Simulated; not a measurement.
# PbS (model cell, started as NiAs type): following an unstable mode, part 3 of 3

Wanted: the energy along a soft mode of PbS (model cell, started as NiAs type) and the structure at the end.

DFT PBEsol, scalar-relativistic, plane waves, PAW.

So far. Step 5 (Energy along the mode, all amplitudes (two of the runs …): The lowest of the steps tried is at 0.14 Å, 1.39 meV/atom below the parent; the bottom of the well need not coincide with a step. Step 7 (The new phase in its own primitive cell): The forces vanish by symmetry and the pressure is 0.000 GPa, within the tolerances set. The cell now holds 25.71 Å³/atom. The relaxed cell has a = 5.903 Å (conventional setting).

The structure was built from a prototype and need not be the compound's stable phase.

### 8. Modes of the new phase, k-mesh 10×10×10

A relaxed structure may still be a saddle point, so its zone-centre modes are computed. No field response is asked.

Contents of input.yaml:

```yaml
crystal:
  lattice:
    - [0.0, 2.9514441907, 2.9514441907]
    - [2.9514441907, 0.0, 2.9514441907]
    - [2.9514441907, 2.9514441907, 0.0]
  atoms:
    - { symbol: Pb, position: [0.5, 0.5, 0.5] }
    - { symbol: S, position: [0.0, 0.0, 0.0] }
kpoints:
  mp_grid: { grid: [10, 10, 10] }
hamiltonian:
  xc: pbesol
scf:
  occupations: { method: methfessel_paxton, width: 0.15 }
output:
  eigenvalues: true
phonons:
  method: dfpt
```

Started as:

```bash
> dft run input.yaml --threads 4 --pin off --max-ram 7168MiB --backend cpu --events-out ev --progress --plain --runs-dir out
```

Numbers of over 12 decimals in the logs are rounded to 6 here.

Log:

```text
[...]
Crystal: 2 atoms, lattice volume = 51.420 Å³
Basis set: ecut = 420 eV, 965 PW (Γ), exchange–correlation on 60×60×60 points (8 copies of the dense FFT grid, shifted against one another)
Bands: 14, of which v1, the nominal top of the filled ones, is band 10 counted from 1 (9 counted from 0)
Symmetry: 48 space group operations
k-points: 102 of 1000 (irreducible under 8 space group operations, time reversal used)
[...]
SCF iter   1: F=—  HF=-12640.931503 eV  |F-HF|=—  |Δ(HF+E_count)|=         —  Δρ=4.18e-3  dr2=1.70e-2  ethr=1.77e-3  ⟨swp⟩=5.5  Hψ=7962  notcnv=0
[...]
SCF iter   8: F=-12640.925081 eV  HF=-12640.925081 eV  |F-HF|=3.64e-12  |Δ(HF+E_count)|=  4.37e-11  S|Δr|=    0.00e0  Δρ=6.61e-8  dr2=3.22e-12  ethr=1.00e-12  ⟨swp⟩=6.9  Hψ=7679  notcnv=0
SCF 1 converged in 8 iterations: F = -12640.925081 eV  dr2 = 3.22e-12
[...]
DFPT response loops at Γ: preconditioner auto → Kerker (q_TF=auto, 2.331 Å⁻¹) (partly filled bands, converged f_vac=0.000); β = 1.00, the filter's whole step (`scf.mixing.beta` (0.50) is not read by the response loops under this deck's `scf.mixing.preconditioner`; to damp them name `kerker` or `kerker_dos`, under which they read `scf.mixing.beta`, and type it under 1.00, their step now; both keys bind the ground state too); Broyden in place of MSR1
SCF converged after 8 iterations
[...]
Free energy (F): -12640.925081 eV
[...]
Internal energy: -12640.925042 eV  (E = F + TS)
E sigma→0 (E₀):  -12640.925071 eV
Entropy (-TS):   -0.000039 eV (-0.019 meV/atom)
Fermi energy:    8.661456 eV
[...]
--- Band table (eV; the first three rows and the last of 102) ---
  k-point 0: bands = [... 6 lower, 2.5206, 6.2992, 6.2992, 6.2992, 13.7502, 13.7502, 13.7502, 15.1101]
  k-point 1: bands = [... 6 lower, 2.2011, 6.3269, 6.3269, 6.5411, 12.8168, 13.1731, 13.1731, 15.0846]
  k-point 2: bands = [... 6 lower, 1.4549, 6.4079, 6.4079, 7.0623, 11.4334, 12.1672, 12.1672, 15.0844]
  k-point 101: bands = [... 6 lower, 0.5690, 3.6942, 4.2420, 7.1465, 11.0713, 12.8457, 13.4212, 15.8389]
--- Phonons (Γ-DFPT): 2 representative perturbations + reference, on 102 of 1000 k-points (Σ response iterations 6) ---
  k mesh reduced under 8 symmetry operations, with k and −k counted as one. Each operation leaves every solved perturbation unchanged. A smaller set is not used because it would not reduce the number of displacements times k-points to solve
  ASR residual: 4.935e-5 → 0.000e0 eV/Å²; symmetrization residual: 1.027e-6 eV/Å²
  ASR residual per site (eV/Å²): 3.62e-5 4.94e-5
  Γ frequencies (cm⁻¹): 0.00 0.00 0.00 65.68 65.68 65.68
  non-analytic LO–TO correction: not included (Born effective charges unavailable; polar crystals: no LO–TO splitting at Γ)
```

Run time: 3.5 s. Hardware: 4 threads of Intel Xeon 6975P-C (Granite Rapids), shared host; peak memory 0.57 GiB; 12 s of CPU time.

Numbers from this step:

- sum-rule residual before enforcement: 4.94e-5 eV/Å²
- point group: m-3m
- highest optical mode at the zone centre (no LO-TO term): 65.68 cm⁻¹
- lowest optical zone-centre mode: 65.68 cm⁻¹

Patterns of degenerate modes are one choice out of their space. The modes at Γ (shares of kinetic energy by element, %):

| mode | frequency (cm⁻¹) | symmetry | Pb % | S % |
| --- | --- | --- | --- | --- |
| 1 | 0.0 | acoustic | 87 | 13 |
| 2 | 0.0 | acoustic | 87 | 13 |
| 3 | 0.0 | acoustic | 87 | 13 |
| 4 | 65.7 | T1u | 13 | 87 |
| 5 | 65.7 | T1u | 13 | 87 |
| 6 | 65.7 | T1u | 13 | 87 |

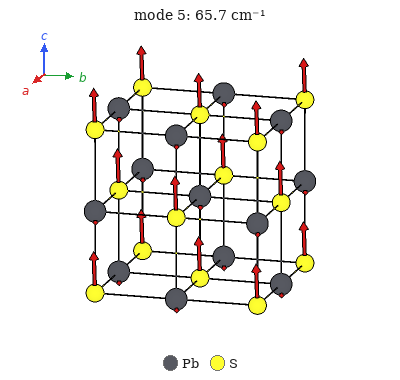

Displacement patterns of mode 5 at Γ; arrows are exaggerated. Some periodic images of atoms are drawn too.

Before it was imposed, the acoustic sum rule was missed by 4.9e-5 eV/Å². Small misses are needed for a sound result but don't prove that mesh and cutoff are converged. The lowest optical mode is real, 65.7 cm⁻¹.

### 9. Summary of results

```
unstable mode of the parent                                                      : q = (0, -0.5, 0), 65i cm⁻¹
depth at the lowest point sampled                                                : 1.39 meV/atom
largest atomic shift at that point                                               : 0.14 Å
space group reached (within 0.01 Å)                                              : Fm-3m
energy gained over the parent (first relaxation, on the mesh of the frozen mode) : 64.0 meV/atom
volume per atom, phase reached                                                   : 25.7 Å³
gap on the k-mesh, phase reached                                                 : 0.193 eV
lowest optical zone-centre mode, phase reached                                   : 65.7 cm⁻¹
highest optical mode at the zone centre (no LO-TO term), phase reached           : 65.7 cm⁻¹
```

**Reading.** Along this mode the structure falls into Fm-3m, 64.0 meV/atom below the parent. At the parent's cell the well is 1.393 meV/atom deep on the steps tried, with its lowest point at a shift of 0.14 Å. Relaxing atoms and cell changes the gain by +62.59 meV/atom against the lowest step (energies at zero smearing). Most of the total comes from this relaxation. The new phase has no imaginary mode at the zone centre of its cell; other wavevectors were not checked. Of the 2 patterns followed to their end from this parent, this one reaches the lowest energy. Each path keeps the symmetry of its pattern, so a lower phase may lie along a pattern not tried. The q mesh is too sparse to interpolate, so only the solved wavevectors are given. With no gap, or one that is small against the smearing, the frequencies hang on the k mesh and the smearing, most of all near Kohn anomalies. A semilocal functional can close a gap that the real compound would have, so the metallic treatment may be an artefact of the level. Spin-orbit coupling is left out, which can matter for the heavy elements here. The starting cell was built on a prototype and not taken from a measurement, so the phase need not exist.

[Logs are printed without paths, hosts, clocks, repeated set-up lines and the standing remarks that a program may print on its own settings, such as how far it seeks lower states.]

[Hosts, paths, dates, database ids (printed as entryN), source tags and the programs' standing remarks are cut or masked in the printed files.]
